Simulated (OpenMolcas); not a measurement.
How methods differ on C2H8BN (SMILES BN(C)C)

C2H8BN has 12 atoms, charge 0, and is taken as a singlet. SMILES: `BN(C)C`. Geometry: relaxed at PBE0-D4/def2-TZVP.

```xyz
12

B    -0.1144    1.5706    0.0197
N    -0.0085    0.1900    0.0049
C    -0.5780   -0.6633    1.0229
C     0.6827   -0.5446   -1.0301
H     0.3890    2.2001   -0.8661
H    -0.7064    2.0970    0.9180
H    -1.3010   -1.3624    0.5868
H    -1.0835   -0.0576    1.7728
H     0.2010   -1.2575    1.5148
H     0.0024   -1.2393   -1.5365
H     1.0896    0.1470   -1.7655
H     1.5040   -1.1352   -0.6077
```

Each level gives the energy change with the C3–H8 bond stretched from 1.088 to 1.415 Å (eV). The values are calculated.

```csv
level,kind,program,value (eV),less CCSD(T)/cc-pVDZ,CPU time (all runs)
HF/cc-pVDZ (restricted),Hartree–Fock,OpenMolcas,1.15,+0.19,21 s
SVWN5/cc-pVDZ (restricted),LDA,OpenMolcas,0.89,-0.07,84 s
revPBE/cc-pVDZ (restricted),GGA,OpenMolcas,0.90,-0.06,2.1 min
M06-L/cc-pVDZ (restricted),meta-GGA,OpenMolcas,1.01,+0.05,2.6 min
PBE0/cc-pVDZ (restricted),global hybrid,OpenMolcas,1.01,+0.05,1.9 min
B2PLYP/cc-pVDZ (restricted),double hybrid,OpenMolcas,1.00,+0.04,91 s
MP2/cc-pVDZ (restricted),perturbation theory,OpenMolcas,1.02,+0.06,19 s
CCSD(T)/cc-pVDZ (Cholesky decomposition) (restricted),coupled cluster or CI,OpenMolcas,0.96,0.00,14 min
```

CCSD(T)/cc-pVDZ (Cholesky decomposition) (restricted) is the highest level here, not the true value. The first shape isn't each level's own minimum. The values span 0.89 to 1.15 eV. Times are those of the runs behind each value, whatever else they computed, on shared processors of several kinds: orders of magnitude only.

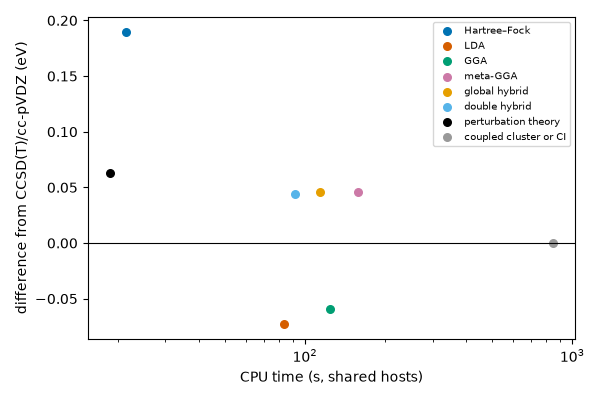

Difference from CCSD(T)/cc-pVDZ against processor time, one point a level.

Hardware used for the timed runs behind this: one thread of Intel Xeon Platinum 8259CL (Skylake/Cascade Lake). The hosts were shared with other jobs.
